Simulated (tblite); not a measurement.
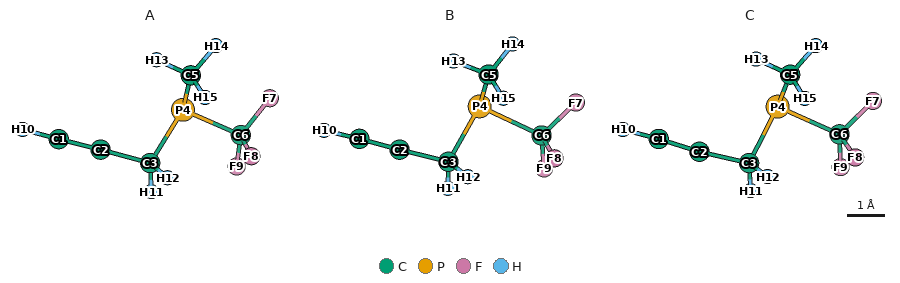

3 geometries from one relaxation of C$_{5}$H$_{6}$F$_{3}$P, in shuffled order. Style: ball-and-stick. Shown at a tilt.

Theory: GFN2-xTB geometry optimisation, gas phase (tblite 0.8.0). 

Put them in the order of the run, from the start to the converged end.

A, C, B. They are steps 0, 8, 71, at +15.9 kcal/mol, +0.39 kcal/mol relative to the last. The largest moves after the best rigid fit, 0.22 Å, are those of F7 and F9. By element the largest moves are F 0.22 Å, H 0.21 Å, P 0.16 Å, C 0.11 Å. Near-neighbour distances that change, for instance: P4–C6 1.759 → 1.894 Å, C3–P4 1.835 → 1.868 Å, P4–C5 1.814 → 1.843 Å, C6–F8 1.328 → 1.347 Å. Among the angles between lasting bonds that change: P4–C6–F8 106.1° → 114.6°, F7–C6–F8 112.7° → 106.4°, F7–C6–F9 113.2° → 107.2°. The energy falls by 15.9 kcal/mol in 71 geometry steps. The run took 0.38 s on 1 thread of Arm Neoverse V2, on a shared host.
